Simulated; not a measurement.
# Rh/LiH/Pt under bias, part 4 of 6

What current flows through Rh/LiH/Pt, and is the curve linear and symmetric? The lower electrode is Rh fcc(111), the upper one Pt fcc(111); the barrier is LiH rock salt(111) (Li and Li faces). In the first transport cell, after relaxation, the nearest pair of electrode and barrier is Rh–Li at 2.45 Å, along the normal, at the lower face and Pt–Li at 2.42 Å, along the normal, at the upper one. All share a net of side 2.708 Å, which strains the lower electrode by +0.0 %, the upper one by -3.5 % and the barrier by -4.5 %, against typed lattice constants near PBE's. The first steps treat the bulk electrodes alone.

PBE DFT, plane waves, PAW files (the session's first sound run).

So far. Step 4 (Relaxation): The largest force component on a free atom ends at 0.028 eV/Å. The work functions of the outer faces are 5.17 and 5.77 eV.

## Step 5: Current under bias

This step: PBE DFT, plane waves, PAW files; current against voltage, self-consistent between two reservoirs.

System of this step: Rh/LiH/Pt. The cell holds 26 atoms: 11 Rh, 3 Li, 2 H and 10 Pt. Its edges and angles: a = 2.708 Å, b = 2.708 Å, c = 67.267 Å, α = 90.0°, β = 90.0°, γ = 120.0°. Regions: left electrode, 11 atoms (11 Rh); barrier, 5 atoms (3 Li and 2 H); right electrode, 10 atoms (10 Pt). Vacuum lies along c.

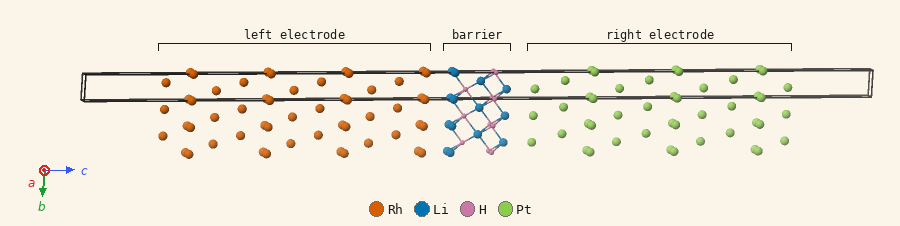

The cell of this step (rhodium orange, lithium blue, hydrogen pink, platinum green). Bonds to atoms that aren't drawn are left out. 1×3×1 cells are drawn. Some periodic images of atoms are drawn too.

Under bias the potential drop changes the barrier, so density and potential are solved anew at each voltage between two reservoirs. The leads must hold the reservoirs as well as the screening charge.

The input, input.yaml:

```yaml
crystal:
  lattice:
    - [2.708, 0.0, 0.0]
    - [-1.354, 2.3451967934, 0.0]
    - [0.0, 0.0, 67.2672502171]
  atoms:
    - { symbol: Rh, position: [0.66666667, 0.33333333, 0.1040625264] }
    - { symbol: Rh, position: [0.0, 0.0, 0.1369665775] }
    - { symbol: Rh, position: [0.33333333, 0.66666667, 0.1698706287] }
    - { symbol: Rh, position: [0.66666667, 0.33333333, 0.2027746798] }
    - { symbol: Rh, position: [0.0, 0.0, 0.235678731] }
    - { symbol: Rh, position: [0.33333333, 0.66666667, 0.2685827822] }
    - { symbol: Rh, position: [0.66666667, 0.33333333, 0.3014868333] }
    - { symbol: Rh, position: [0.0, 0.0, 0.3343908845] }
    - { symbol: Rh, position: [0.33333333, 0.66666667, 0.3672949356] }
    - { symbol: Rh, position: [0.66666667, 0.33333333, 0.4001989868] }
    - { symbol: Rh, position: [0.0, 0.0, 0.4328118079] }
    - { symbol: Li, position: [0.0, 0.0, 0.4692951818] }
    - { symbol: H, position: [0.33333333, 0.66666667, 0.4864800064] }
    - { symbol: Li, position: [0.66666667, 0.33333333, 0.5040061336] }
    - { symbol: H, position: [0.0, 0.0, 0.5215673971] }
    - { symbol: Li, position: [0.33333333, 0.66666667, 0.5386189989] }
    - { symbol: Pt, position: [0.33333333, 0.66666667, 0.5746347169] }
    - { symbol: Pt, position: [0.66666667, 0.33333333, 0.6110128517] }
    - { symbol: Pt, position: [0.0, 0.0, 0.6466284294] }
    - { symbol: Pt, position: [0.33333333, 0.66666667, 0.6822440072] }
    - { symbol: Pt, position: [0.66666667, 0.33333333, 0.7178595849] }
    - { symbol: Pt, position: [0.0, 0.0, 0.7534751627] }
    - { symbol: Pt, position: [0.33333333, 0.66666667, 0.7890907404] }
    - { symbol: Pt, position: [0.66666667, 0.33333333, 0.8247063181] }
    - { symbol: Pt, position: [0.0, 0.0, 0.8603218959] }
    - { symbol: Pt, position: [0.33333333, 0.66666667, 0.8959374736] }
kpoints:
  mp_grid: { grid: [12, 12, 1] }
scf:
  occupations: { method: fermi_dirac, width: 0.1 }
  max_iter: 150
hamiltonian:
  xc: pbe
output:
  current_voltage:
    bias: [0.2, 0.3, -0.2, -0.3]
    kmesh: [24, 24]
    leads: [[4, 5], [21, 22]]
    electrode_ends: [10, 16]
  write_potential: true
  write_density: true
  volumetric_format: npy
  elf: true
```

On the command line:

```bash
$ dft run input.yaml --threads 4 --pin off --max-ram 16384MiB --backend cpu --events-out ev --progress --plain --runs-dir out
```

Numbers of over 12 decimals in the logs are rounded to 6 here.

The program printed:

```text
[...]
Crystal: 26 atoms, lattice volume = 427.200 Å³
Basis set: ecut = 420 eV, 8439 PW (Γ)
Bands: 227, of which v1, the nominal top of the filled ones, is band 189 counted from 1 (188 counted from 0)
Symmetry: 6 space group operations
[...]
k-points: 19 of 144 (time reversal used)
[...]
SCF iter   1: F=—  HF=-196308.450522 eV  |F-HF|=—  |Δ(HF+E_count)|=         —  Δρ=1.73e-2  dr2=2.82e2  ethr=1.77e-3  ⟨swp⟩=6.3  Hψ=15307  notcnv=0  defer=162
[...]
SCF iter  11: F=-196308.227647 eV  HF=-196308.227647 eV  |F-HF|=1.23e-8  |Δ(HF+E_count)|=   2.39e-9  Δρ=7.28e-7  dr2=1.31e-8  ethr=2.65e-11  ⟨swp⟩=11.8  Hψ=11371  notcnv=0
SCF 1 converged in 11 iterations: F = -196308.227647 eV  dr2 = 1.31e-8
[...]
bias +0 V, iteration  1: dr2 3.20e-1 eV, mean Fermi level 15.4443 eV
bias +0 V, iteration  2: dr2 6.98e-3 eV, mean Fermi level 15.4436 eV
bias +0 V, iteration  3: dr2 2.61e-3 eV, mean Fermi level 15.4446 eV
bias +0 V, iteration  4: dr2 3.41e-4 eV, mean Fermi level 15.4453 eV
bias +0 V, iteration  5: dr2 9.20e-5 eV, mean Fermi level 15.4458 eV
bias +0 V, iteration  6: dr2 1.87e-5 eV, mean Fermi level 15.4458 eV
bias +0 V, iteration  7: dr2 2.73e-6 eV, mean Fermi level 15.4458 eV
bias +0 V, iteration  8: dr2 9.49e-7 eV, mean Fermi level 15.4458 eV
bias +0 V, iteration  9: dr2 6.42e-8 eV, mean Fermi level 15.4458 eV
bias +0.2 V, iteration  1: dr2 2.99e2 eV, mean Fermi level 15.4408 eV
bias +0.2 V, iteration  2: dr2 2.92e1 eV, mean Fermi level 15.4448 eV
bias +0.2 V, iteration  3: dr2 4.73e-1 eV, mean Fermi level 15.4436 eV
bias +0.2 V, iteration  4: dr2 6.70e-3 eV, mean Fermi level 15.4439 eV
bias +0.2 V, iteration  5: dr2 6.97e-6 eV, mean Fermi level 15.4440 eV
bias +0.2 V, iteration  6: dr2 6.91e-6 eV, mean Fermi level 15.4439 eV
bias +0.2 V, iteration  7: dr2 1.65e-6 eV, mean Fermi level 15.4440 eV
bias +0.2 V, iteration  8: dr2 1.18e-7 eV, mean Fermi level 15.4440 eV
bias +0.2 V, iteration  9: dr2 1.66e-8 eV, mean Fermi level 15.4440 eV
bias +0.3 V, iteration  1: dr2 1.12e-4 eV, mean Fermi level 15.4430 eV
bias +0.3 V, iteration  2: dr2 3.85e-5 eV, mean Fermi level 15.4430 eV
bias +0.3 V, iteration  3: dr2 3.50e-6 eV, mean Fermi level 15.4430 eV
bias +0.3 V, iteration  4: dr2 5.97e-7 eV, mean Fermi level 15.4430 eV
bias +0.3 V, iteration  5: dr2 5.87e-8 eV, mean Fermi level 15.4429 eV
bias -0.2 V, iteration  1: dr2 2.11e-3 eV, mean Fermi level 15.4479 eV
bias -0.2 V, iteration  2: dr2 6.52e-4 eV, mean Fermi level 15.4471 eV
bias -0.2 V, iteration  3: dr2 7.22e-5 eV, mean Fermi level 15.4474 eV
bias -0.2 V, iteration  4: dr2 1.22e-5 eV, mean Fermi level 15.4475 eV
bias -0.2 V, iteration  5: dr2 1.02e-6 eV, mean Fermi level 15.4475 eV
bias -0.2 V, iteration  6: dr2 6.04e-6 eV, mean Fermi level 15.4475 eV
bias -0.2 V, iteration  7: dr2 5.61e-7 eV, mean Fermi level 15.4475 eV
bias -0.2 V, iteration  8: dr2 4.28e-8 eV, mean Fermi level 15.4475 eV
bias -0.3 V, iteration  1: dr2 4.72e-5 eV, mean Fermi level 15.4484 eV
bias -0.3 V, iteration  2: dr2 2.71e-5 eV, mean Fermi level 15.4482 eV
bias -0.3 V, iteration  3: dr2 4.18e-6 eV, mean Fermi level 15.4482 eV
bias -0.3 V, iteration  4: dr2 7.60e-7 eV, mean Fermi level 15.4482 eV
bias -0.3 V, iteration  5: dr2 6.42e-8 eV, mean Fermi level 15.4482 eV
transmission: 302 of 2989 steps passed
transmission: 599 of 2989 steps passed
[...]
transmission: 2989 of 2989 steps passed
WARN: The output density's exchange-correlation potential varies sharply where the density is thin. Do not read a vacuum level from v_tot or v_xc, or from such a field of the output density. On a cell that repeats whose density bears no net charge and no dipole along the vacuum's axis use v_es (v_loc + v_h of the components); under efield.dipole_correction with no amplitude use v_es + v_field, which holds any externa [...]
SCF converged after 11 iterations
Free energy (F): -196308.227647 eV
[...]
Internal energy: -196307.229364 eV  (E = F + TS)
E sigma→0 (E₀):  -196307.728505 eV
Entropy (-TS):   -0.998284 eV (-38.396 meV/atom)
Fermi energy:    15.441500 eV
[...]
--- Band table (eV; the first three rows and the last of 19) ---
  k-point 0: bands = [... 185 lower, 14.4737, 14.4737, 14.4853, 14.4853, 14.6053, 14.6053, 14.6649, 14.6649, ... 34 higher]
  k-point 1: bands = [... 185 lower, 14.4186, 14.4230, 14.4444, 14.5016, 14.5586, 14.5781, 14.5786, 14.6546, ... 34 higher]
  k-point 2: bands = [... 185 lower, 14.1747, 14.2980, 14.3544, 14.3688, 14.4234, 14.5840, 14.6083, 14.7582, ... 34 higher]
  k-point 18: bands = [... 185 lower, 15.4838, 15.5035, 15.5249, 15.6602, 15.6871, 15.7044, 15.8144, 15.8269, ... 34 higher]
--- Current–voltage curve ---
  leads      : [4, 5] from 7.00 to 26.92 and [21, 22] from 41.10 to 60.27 Å, reservoirs outside 19.68 and 48.07
  electrodes : end at 29.11 and 38.65 Å
  density    : 245 bands, filled at a thermal energy of 1.000e-1 eV; current at 300 K
  bias (V)   current (A)   every other point   every other energy   edges, levels   drop (V)   electrons moved   misfit (meV)   iterations
        +0      0.0000e0            0.0000e0             0.0000e0        0.0000e0     +0.000            0.00e0           30.3   9
      +0.2     1.0884e-7           1.2428e-7            1.0871e-7      8.3529e-10     +0.199           8.98e-4           30.4   9
[...]
-0.2    -8.8479e-8          -8.3422e-8           -8.8721e-8      8.9458e-10     -0.199          -9.75e-4           30.5   8
      -0.3    -1.2134e-7          -1.2314e-7           -1.2112e-7      8.1881e-10     -0.299          -1.50e-3           30.6   5
  At 0 V the conductance is 5.3798e-7 S, 8.4710e12 S/m².
```

Elapsed: 13 min, on 4 threads of Arm Neoverse V2, shared host; peak memory 3.9 GiB; 50 min of CPU time.

The column dr2 measures how far the density is from self-consistency, as an energy; F and HF (Harris–Foulkes) agree once it is small.

This step gave:

```
free energy              : -196308.2276 eV
Fermi energy             : 15.44 eV
conductance at zero bias : 8.47e12 S/m²
```

Checks by voltage:

```csv
bias (V),current density (ampere/m²),current on every other mesh point (ampere),drop across the junction (V),electrons moved,electrons in bound states,"misfit, lower lead (eV)","misfit, upper lead (eV)",iterations
-0.3,-1.91e12,-1.23e-7,-0.2986,-0.001498,3.32e-5,0.02905,0.03059,5
-0.2,-1.39e12,-8.34e-8,-0.1991,-9.75e-4,2.22e-5,0.02915,0.0305,8
0,0,0,0,0,0,0.02935,0.0303,9
0.2,1.71e12,1.24e-7,0.1993,8.98e-4,2.38e-5,0.02949,0.03042,9
0.3,2.65e12,2.00e-7,0.299,0.001318,3.54e-5,0.02954,0.03045,5
```

Cell area 6.351 Å^2. Table of current through one cell by bias:

```csv
bias (V),current through one cell (nA)
-0.300,-121
-0.200,-88.5
0.000,0
0.200,109
0.300,168
```

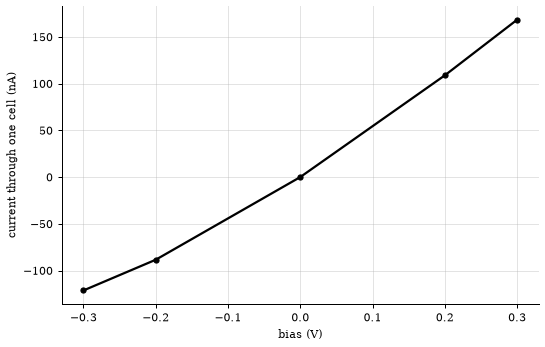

Current through one cell against bias.

Bias 0 V. Table of transmission and channels, zone mean by energy, zero at the mean Fermi level:

```csv
energy (eV),transmission,"channels, left","channels, right"
-0.259,0.00532,1.71,1.69
-0.233,0.00598,1.68,1.61
-0.207,0.00550,1.66,1.54
-0.181,0.00592,1.72,1.51
-0.155,0.00605,1.75,1.54
-0.129,0.00587,1.75,1.52
-0.103,0.00577,1.74,1.49
-0.078,0.00587,1.76,1.41
-0.052,0.00602,1.74,1.34
-0.026,0.00574,1.72,1.25
0.000,0.00638,1.74,1.16
0.026,0.00833,1.76,1.14
0.052,0.00913,1.81,1.10
0.078,0.00782,1.79,1.09
0.103,0.00607,1.86,1.07
0.129,0.00537,1.90,1.07
0.155,0.00562,1.92,1.03
0.181,0.00567,1.89,1.01
0.207,0.00582,1.92,0.979
0.233,0.00623,1.89,0.865
0.259,0.00677,1.91,0.865
```

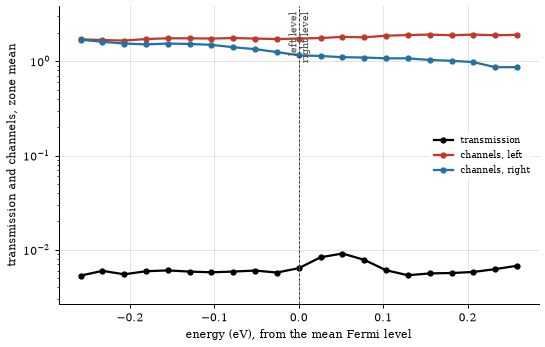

Transmission and channels, zone mean against energy.

Bias 0.3 V. Table of transmission and channels, zone mean by energy, zero at the mean Fermi level:

```csv
energy (eV),transmission,"channels, left","channels, right"
-0.414,0.00574,1.65,1.71
-0.388,0.0110,1.69,1.63
-0.310,0.00425,1.69,1.51
-0.233,0.00451,1.74,1.43
-0.181,0.00758,1.77,1.30
-0.129,0.00436,1.69,1.16
-0.078,0.00767,1.68,1.11
-0.052,0.00622,1.66,1.07
0.000,0.00761,1.75,1.05
0.052,0.00826,1.74,0.979
0.103,0.0120,1.75,0.865
0.129,0.00743,1.72,0.854
0.181,0.00811,1.76,0.875
0.233,0.00786,1.79,0.792
0.310,0.00670,1.91,0.615
0.414,0.00925,1.91,0.604
```

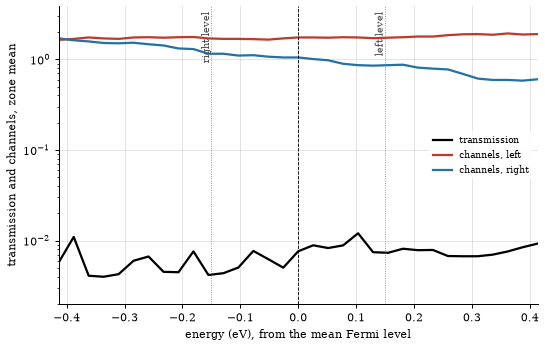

Transmission and channels, zone mean, plotted against energy.

Bias -0.3 V. Transmission and channels, zone mean against energy, zero at the mean Fermi level:

```csv
energy (eV),transmission,"channels, left","channels, right"
-0.414,0.00316,1.71,1.64
-0.362,0.00393,1.66,1.77
-0.336,0.00606,1.72,1.75
-0.310,0.00406,1.73,1.81
-0.259,0.00376,1.74,1.78
-0.207,0.00490,1.74,1.75
-0.181,0.00456,1.72,1.78
-0.129,0.00615,1.76,1.76
-0.103,0.00726,1.81,1.68
-0.078,0.00704,1.79,1.60
-0.026,0.00424,1.85,1.51
0.000,0.00419,1.92,1.56
0.026,0.00417,1.89,1.53
0.078,0.00474,1.89,1.38
0.129,0.00508,1.90,1.25
0.181,0.00588,1.95,1.15
0.207,0.00581,1.94,1.10
0.259,0.00656,1.92,1.07
0.310,0.00878,1.86,1.01
0.336,0.0103,1.84,0.990
0.362,0.00925,1.82,0.979
0.388,0.0108,1.77,0.865
0.414,0.00910,1.69,0.865
```

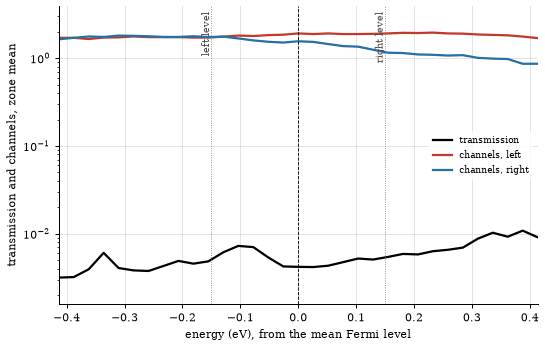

Transmission and channels, zone mean, plotted against energy.

The Hartree potential energy less that at 0 V, planar mean by z:

```csv
z (Å),0.2 V (eV),0.3 V (eV),-0.2 V (eV),-0.3 V (eV)
0,-0.00151,-0.00237,2.0e-4,3.1e-4
10,0.0981,0.147,-0.0982,-0.147
20,0.0979,0.147,-0.0977,-0.147
30,0.0975,0.146,-0.0979,-0.147
40,-0.100,-0.150,0.100,0.150
50,-0.102,-0.153,0.101,0.152
60,-0.102,-0.152,0.102,0.152
```

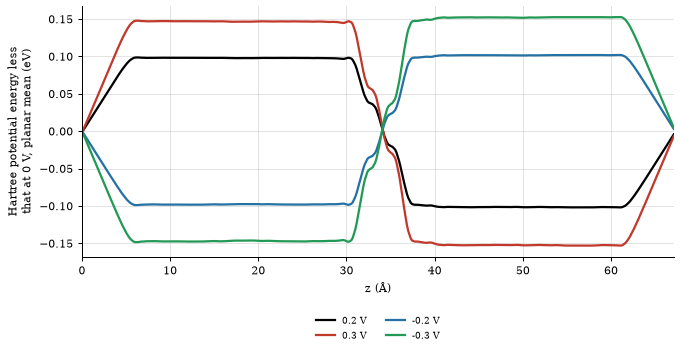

Hartree potential energy less that at 0 V, planar mean, plotted against z.

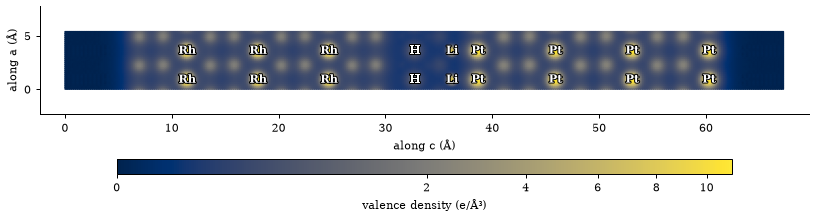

Valence density in the ca plane at fractional y = 0.667, with atoms of Rh and H and Li and Pt within 0.2 Å of it. It is the smooth field of the valence electrons, not physical close to the nuclei. The colour scale is stretched toward low values.

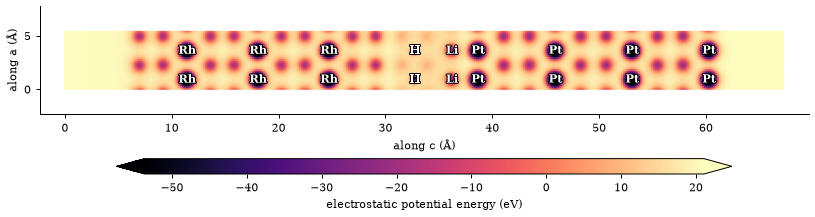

Electrostatic potential energy in the ca plane at fractional y = 0.667, with atoms of Rh and H and Li and Pt within 0.2 Å of it. With pseudopotentials it is smooth inside the atoms' cores, unlike the true potential.

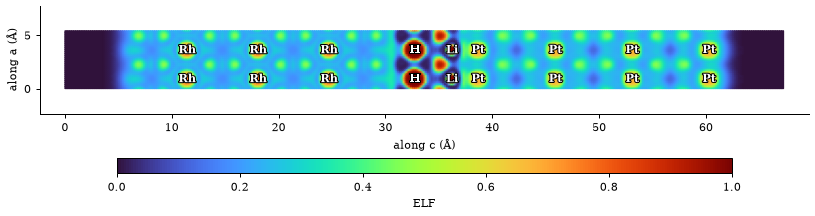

ELF in the ca plane at fractional y = 0.667, with atoms of Rh and H and Li and Pt within 0.2 Å of it. It is the smooth field of the valence electrons, not physical close to the nuclei.

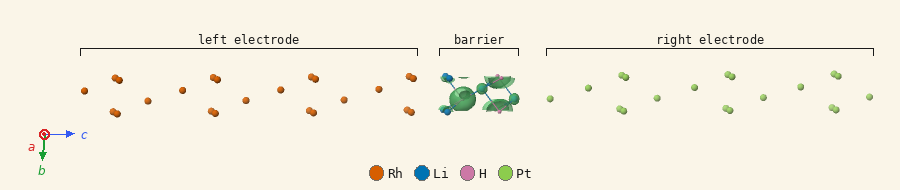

Surface of ELF = 0.85. Bonds to atoms that aren't drawn are left out.

All 5 points reached self-consistency. On every other mesh point the currents change by up to 19 %. The leads' potential repeats within 31 meV.

[end of part 4 of 6]

[Logs are printed without paths, hosts, clocks, repeated set-up lines and the standing remarks that a program may print on its own settings, such as how far it seeks lower states.]

[Hosts, paths, dates, database ids (printed as entryN), source tags and the programs' standing remarks are cut or masked in the printed files.]
